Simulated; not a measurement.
# Dielectric response of MgSe (001) films, part 4 of 4

Wanted: ε of rocksalt MgSe (001) by finite fields on slabs, and the band edges against the vacuum where run.

Plane-wave DFT, PBEsol, built-in PAW.

So far, gap on the k-mesh (eV): step 2 (relaxation, 6 atoms, units 3) 1.85; step 16 (relaxing the slab, 16 atoms, units 8) 1.79; step 17 (atoms held, 16 atoms, units 8, field 0.1 V/Å) 1.66; step 18 (atoms held, 16 atoms, units 8, field -0.1 V/Å) 1.66; step 20 (relaxing in the field, 16 atoms, units 8, field 0.05 V/Å) 1.77.

### Step 21. Field on, atoms free, 16 atoms, units 8, field -0.05 V/Å

The opposite sign, again from the field-free geometry; the difference of the two cancels what relaxes without a field.

input.yaml

```yaml
crystal:
  lattice:
    - [3.86080303, 0.0, 0.0]
    - [0.0, 3.86080303, 0.0]
    - [0.0, 0.0, 37.11]
  atoms:
    - { symbol: Mg, position: [0.5, 0.5, 0.2474066832] }
    - { symbol: Se, position: [0.0, 0.0, 0.2405381872] }
    - { symbol: Mg, position: [0.0, 0.0, 0.3142365604] }
    - { symbol: Se, position: [0.5, 0.5, 0.3177351341] }
    - { symbol: Mg, position: [0.5, 0.5, 0.3909193664] }
    - { symbol: Se, position: [0.0, 0.0, 0.3893958032] }
    - { symbol: Mg, position: [0.0, 0.0, 0.4627605809] }
    - { symbol: Se, position: [0.5, 0.5, 0.4636532641] }
    - { symbol: Mg, position: [0.5, 0.5, 0.537239417] }
    - { symbol: Se, position: [0.0, 0.0, 0.5363467434] }
    - { symbol: Mg, position: [0.0, 0.0, 0.609080631] }
    - { symbol: Se, position: [0.5, 0.5, 0.6106041995] }
    - { symbol: Mg, position: [0.5, 0.5, 0.6857634374] }
    - { symbol: Se, position: [0.0, 0.0, 0.6822648658] }
    - { symbol: Mg, position: [0.0, 0.0, 0.7525933142] }
    - { symbol: Se, position: [0.5, 0.5, 0.7594618123] }
kpoints:
  mp_grid: { grid: [8, 8, 1] }
hamiltonian:
  xc: pbesol
scf:
  occupations: { method: fixed }
  convergence: { dr2_threshold: 1.0e-10 }
efield:
  axis: 3
  dipole_correction: true
  ramp_position: 0.97
  ramp_width: 0.06
  amplitude: -0.05
relax:
  f_tol: 0.0006
  max_steps: 70
output:
  write_potential: true
  write_density: true
  volumetric_format: npy
```

The run is started by

```console
> dft run input.yaml --threads 4 --pin off --max-ram 12288MiB --backend cpu --events-out ev --progress --plain --runs-dir out
```

Numbers of over 12 decimals in the logs are rounded to 6 here.

Log:

```text
[...]
Crystal: 16 atoms, lattice volume = 553.154 Å³
Basis set: ecut = 420 eV, 10901 PW (Γ), exchange–correlation on 54×54×500 points (8 copies of the dense FFT grid, shifted against one another)
Bands: 125, of which v1, the nominal top of the filled ones, is band 104 counted from 1 (103 counted from 0)
Symmetry: 8 space group operations
k-points: 15 of 64
[...]
- { symbol: Mg, position: [0.500000, 0.500000, 0.537198] }
    - { symbol: Se, position: [0, 0.0, 0.536381] }
    - { symbol: Mg, position: [0, 0.0, 0.609038] }
    - { symbol: Se, position: [0.500000, 0.500000, 0.610644] }
    - { symbol: Mg, position: [0.500000, 0.500000, 0.685719] }
    - { symbol: Se, position: [0, 0.0, 0.682285] }
    - { symbol: Mg, position: [0, 0.0, 0.752550] }
    - { symbol: Se, position: [0.500000, 0.500000, 0.759523] }
[key lines of the parts left out:]
SCF converged after 8 iterations
Free energy (F): -58709.516888 eV
Fermi energy:    2.318783 eV
Dipole field:    D = -0.028446 V/Å  (p = -0.086958 e·Å, saw-weighted, corrected)
```

The job ended after 2.9 min (4 threads of Arm Neoverse N1, shared host; peak memory 1.8 GiB).

The relaxation took 3 steps and lowered the energy by 2.1e-4 eV; the largest force on the free atoms ends at 5.2e-4 eV/Å.

The dipole is -0.0870 e·Å, and the gap on the mesh 1.774 eV.

### Step 22. Response with the atoms relaxed, 16 atoms, units 8

This step: plane-wave DFT, PBEsol, built-in PAW; response to a field along the normal, atoms relaxed.

Local field over the applied field, running mean. From the potentials at -0.05 and 0.05 V/Å; running mean over 2.73 Å, taken twice. The local field over applied field by z:

| z (Å) | local field over applied field |
| --- | --- |
| 5.0 | 0.970 |
| 7.5 | 0.510 |
| 10.0 | 0.0431 |
| 12.5 | 0.0652 |
| 15.0 | 0.0556 |
| 17.5 | 0.0596 |
| 20.0 | 0.0526 |
| 22.5 | 0.0628 |
| 25.0 | 0.0536 |
| 27.5 | 0.0711 |
| 30.0 | 0.620 |
| 32.5 | 0.987 |

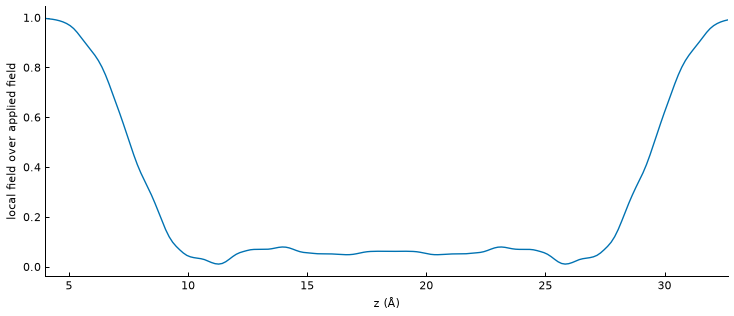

Local field over applied field against z.

The induced dipole is that of a conductor 21.11 Å thick.

### Step 23. Electronic ε from the series

This step: plane-wave DFT, PBEsol, built-in PAW; permittivity from the thickness series, atoms held.

Each added layer adds t(1 − 1/ε) to the dipole term, so the slope against thickness gives ε without a choice of where the film ends.

This step gave:

| Property | Result |
| --- | --- |
| slope | 0.8463 |
| intercept of the fit | 2.813 Å |
| ε of the interior | 6.504 |

Equivalent conductor thickness against distance between the outer atoms:

| distance between the outer atoms (Å) | equivalent conductor thickness (Å) |
| --- | --- |
| 5.59 | 7.55 |
| 11.08 | 12.2 |
| 19.26 | 19.1 |

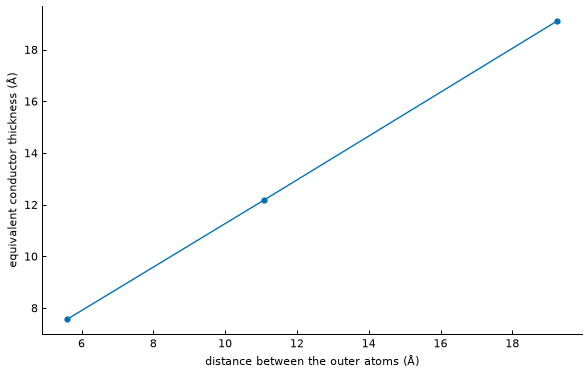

Equivalent conductor thickness against distance between the outer atoms.

By hand, from the thinnest and the thickest film: slope = (19.116 − 7.555) / (19.257 − 5.592) = 0.846, so ε = 1/(1 − 0.846) = 6.49.

### Step 24. Static ε from the series

This step: plane-wave DFT, PBEsol, built-in PAW; permittivity from the thickness series, atoms relaxed.

The same fit for the relaxed films. The nearer its slope lies to 1, the more ε hangs on small errors.

Numbers from this step:

```yaml
slope: 0.9296
intercept_of_the_fit: 3.196 Å
eps_of_the_interior: 14.21
```

The equivalent conductor thickness by distance between the outer atoms:

| distance between the outer atoms (Å) | equivalent conductor thickness (Å) |
| --- | --- |
| 5.59 | 8.42 |
| 11.08 | 13.5 |
| 19.26 | 21.1 |

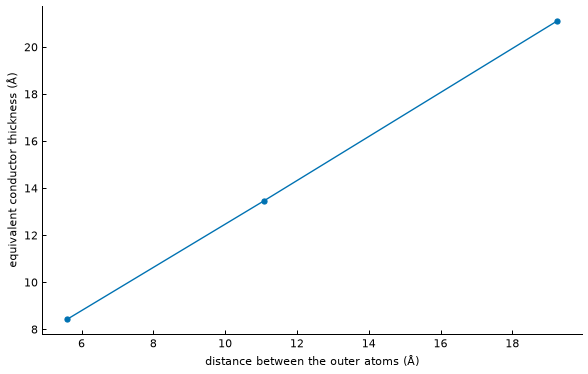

Equivalent conductor thickness against distance between the outer atoms.

By hand, from the thinnest and the thickest film: slope = (21.113 − 8.417) / (19.257 − 5.592) = 0.929, so ε = 1/(1 − 0.929) = 14.1. One nm of such a film has the capacitance of 3.9/14.1 = 0.28 nm of SiO₂ (its equivalent oxide thickness).

### Step 25. A changed input: scf.lower_state_search = "light"

This step: plane-wave DFT, PBEsol, built-in PAW.

System of this step: MgSe (001), 3 units. The cell holds 6 atoms: 3 Mg and 3 Se. Its edges and angles: a = 3.861 Å, b = 3.861 Å, c = 23.460 Å, α = 90.0°, β = 90.0°, γ = 90.0°. It derives from MgSe (rocksalt MgSe). Vacuum lies along c.

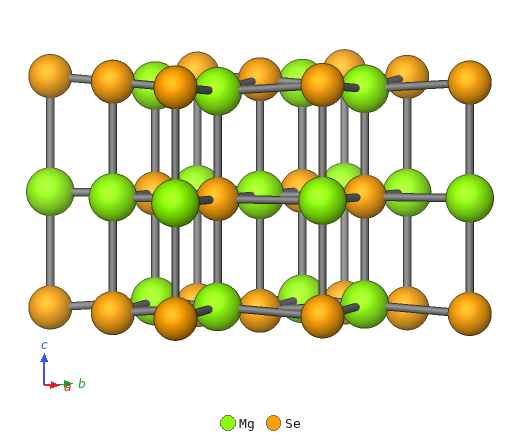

The cell of this step (magnesium green, selenium orange). 2×2×1 cells are drawn. Some periodic images of atoms are drawn too.

A run with a changed input: it repeats the earlier run at 0.1 V/Å, 3 units with scf.lower_state_search to light.

input.yaml

```yaml
crystal:
  lattice:
    - [3.86080303, 0.0, 0.0]
    - [0.0, 3.86080303, 0.0]
    - [0.0, 0.0, 23.46]
  atoms:
    - { symbol: Mg, position: [0.5, 0.5, 0.3889375722] }
    - { symbol: Se, position: [0.0, 0.0, 0.3808192058] }
    - { symbol: Mg, position: [0.0, 0.0, 0.4999999917] }
    - { symbol: Se, position: [0.5, 0.5, 0.4999999949] }
    - { symbol: Mg, position: [0.5, 0.5, 0.6110624469] }
    - { symbol: Se, position: [0.0, 0.0, 0.6191807885] }
kpoints:
  mp_grid: { grid: [8, 8, 1] }
hamiltonian:
  xc: pbesol
scf:
  occupations: { method: fixed }
  convergence: { dr2_threshold: 1.0e-10 }
  lower_state_search: light
efield:
  axis: 3
  dipole_correction: true
  ramp_position: 0.9568
  ramp_width: 0.0865
  amplitude: 0.1
output:
  write_potential: true
  write_density: true
  volumetric_format: npy
```

Log:

```text
[...]
Crystal: 6 atoms, lattice volume = 349.690 Å³
Basis set: ecut = 420 eV, 6895 PW (Γ)
Bands: 47, of which v1, the nominal top of the filled ones, is band 39 counted from 1 (38 counted from 0)
Symmetry: 8 space group operations
k-points: 15 of 64
[...]
SCF iter   1: F=—  HF=-22016.822631 eV  |F-HF|=—  |Δ(HF+E_count)|=         —  Δρ=2.23e-2  dr2=3.71e0  ethr=3.10e-3  p=0.068 e·Å  D=3.51e-2 V/Å  ΔV_dip=-0.82 eV  dr2_dipole=4.85e-4  V_vac-E_F(+/−)=7.96/6.70 eV  ⟨swp⟩=5.5  Hψ=2286  notcnv=0  defer=75
[...]
SCF iter  12: F=-22015.555343 eV  HF=-22015.555343 eV  |F-HF|=2.55e-11  |Δ(HF+E_count)|=  1.20e-10  Δρ=9.82e-8  dr2=3.20e-11  ethr=1.00e-12  p=0.062 e·Å  D=3.22e-2 V/Å  ΔV_dip=-0.76 eV  dr2_dipole=7.59e-15  V_vac-E_F(+/−)=6.02/4.69 eV  ⟨swp⟩=17.8  Hψ=3113  notcnv=0
[...]
SCF 1 converged in 12 iterations: F = -22015.555343 eV  dr2 = 3.20e-11
[...]
SCF converged after 12 iterations
[...]
Free energy (F): -22015.555343 eV
[...]
Internal energy: -22015.555343 eV  (E = F + TS)
E sigma→0 (E₀):  -22015.555343 eV
Fermi energy:    -0.894633 eV
Dipole field:    D = 0.032204 V/Å  (p = 0.062235 e·Å, saw-weighted, corrected)
Work function:   not extracted (applied field tilts the vacuum); planar V_es + V_field profile in the machine report
[...]
--- Band table (eV; the first three rows and the last of 15) ---
  k-point 0: bands = [... 35 lower, -1.4421, -1.4421, -0.9377, -0.9377, 1.2972, 2.0765, 2.3851, 3.4893, ... 4 higher]
  k-point 1: bands = [... 35 lower, -1.5837, -1.3832, -1.1382, -0.9194, 1.9512, 2.4915, 2.5970, 4.0115, ... 4 higher]
  k-point 2: bands = [... 35 lower, -1.6836, -1.2317, -1.2295, -0.8946, 2.7145, 2.7934, 3.2649, 4.2426, ... 4 higher]
  k-point 14: bands = [... 35 lower, -2.9193, -2.9193, -2.1357, -1.5512, 0.9487, 1.9032, 2.5200, 3.8791, ... 4 higher]
```

It took 15 s on 4 threads; peak memory 0.77 GiB; 54 s of CPU time.

This step gave:

* gap on the k-mesh: 1.843 eV
* dipole along the normal: 0.06224 e·Å

| quantity | this run | earlier run | difference |
| --- | --- | --- | --- |
| dipole along the normal (e·Å) | 0.06224 | 0.06224 | 0 |
| gap on the k-mesh (eV) | 1.843 | 1.843 | 0 |

Nothing in the table moves by 0.01 in its unit (for the dipole 0.5 % and 5e-5 e·Å).

### Step 26. Varying the input: crystal.symmetry = {"detect": false}

Another changed input: it repeats the earlier run at 0.1 V/Å, 3 units with crystal.symmetry to detect: false.

input.yaml, as its differences from that of step 25:

```diff
@@ -12,2 +12,3 @@
     - { symbol: Se, position: [0.0, 0.0, 0.6191807885] }
+  symmetry: { detect: false }
 kpoints:
@@ -19,3 +20,2 @@
   convergence: { dr2_threshold: 1.0e-10 }
-  lower_state_search: light
 efield:
```

Log:

```text
[...]
Crystal: 6 atoms, lattice volume = 349.690 Å³
Basis set: ecut = 420 eV, 6895 PW (Γ)
Bands: 47, of which v1, the nominal top of the filled ones, is band 39 counted from 1 (38 counted from 0)
Symmetry: 1 space group operations
k-points: 34 of 64 (time reversal used)
[...]
SCF iter   1: F=—  HF=-22016.822515 eV  |F-HF|=—  |Δ(HF+E_count)|=         —  Δρ=2.23e-2  dr2=3.71e0  ethr=3.10e-3  p=0.068 e·Å  D=3.51e-2 V/Å  ΔV_dip=-0.82 eV  dr2_dipole=4.86e-4  V_vac-E_F(+/−)=7.96/6.70 eV  ⟨swp⟩=5.6  Hψ=5235  notcnv=0  defer=168
[...]
SCF iter  12: F=-22015.555343 eV  HF=-22015.555343 eV  |F-HF|=2.91e-11  |Δ(HF+E_count)|=  1.35e-10  Δρ=9.77e-8  dr2=3.14e-11  ethr=1.00e-12  p=0.062 e·Å  D=3.22e-2 V/Å  ΔV_dip=-0.76 eV  dr2_dipole=2.23e-14  V_vac-E_F(+/−)=6.02/4.69 eV  ⟨swp⟩=17.9  Hψ=7090  notcnv=0
[...]
SCF 1 converged in 12 iterations: F = -22015.555343 eV  dr2 = 3.14e-11
[...]
SCF converged after 12 iterations
[...]
Free energy (F): -22015.555343 eV
[...]
Internal energy: -22015.555343 eV  (E = F + TS)
E sigma→0 (E₀):  -22015.555343 eV
Fermi energy:    -0.894633 eV
Dipole field:    D = 0.032204 V/Å  (p = 0.062235 e·Å, saw-weighted, corrected)
Work function:   not extracted (applied field tilts the vacuum); planar V_es + V_field profile in the machine report
[...]
--- Band table (eV; the first three rows and the last of 34) ---
  k-point 0: bands = [... 35 lower, -1.4421, -1.4421, -0.9377, -0.9377, 1.2972, 2.0765, 2.3851, 3.4893, ... 4 higher]
  k-point 1: bands = [... 35 lower, -1.5837, -1.3832, -1.1382, -0.9194, 1.9512, 2.4915, 2.5970, 4.0115, ... 4 higher]
  k-point 2: bands = [... 35 lower, -1.6836, -1.2317, -1.2295, -0.8946, 2.7145, 2.7934, 3.2649, 4.2426, ... 4 higher]
  k-point 33: bands = [... 35 lower, -2.9193, -2.9193, -2.1357, -1.5512, 0.9487, 1.9032, 2.5200, 3.8791, ... 4 higher]
```

Wall time 33 s (4 threads); peak memory 0.96 GiB; 2.1 min of CPU time.

| quantity | this run | earlier run | difference |
| --- | --- | --- | --- |
| dipole along the normal (e·Å) | 0.06224 | 0.06224 | 1.0e-7 |
| gap on the k-mesh (eV) | 1.843 | 1.843 | -5.2e-8 |

Nothing in the table moves by 0.01 in its unit (for the dipole 0.5 % and 5e-5 e·Å).

### Step 27. What came out

```json
{
  "electronic ε from the thickness series": "6.50",
  "static ε from the thickness series": "14.2",
  "local electronic ε, middle of 8 units": "6.69"
}
```

**Reading.** The films give an electronic ε of 6.50 and a static ε of 14.2. The slope of the series and the field inside the thickest film give 6.50 and 6.69, in agreement. Ions raise ε from 6.50 to 14.2. The in-plane lattice constants are held at typed bulk values. Semilocal functionals tend to overestimate the electronic ε a little.

[Logs are printed without paths, hosts, clocks, repeated set-up lines and the standing remarks that a program may print on its own settings, such as how far it seeks lower states.]

[Hosts, paths, dates, database ids (printed as entryN), source tags and the programs' standing remarks are cut or masked in the printed files.]

[Maps of the electrostatic potential energy from the program leave out the sawtooth potential of an applied field or a dipole correction, so their vacuum need not be flat; planar profiles and work functions include it.]
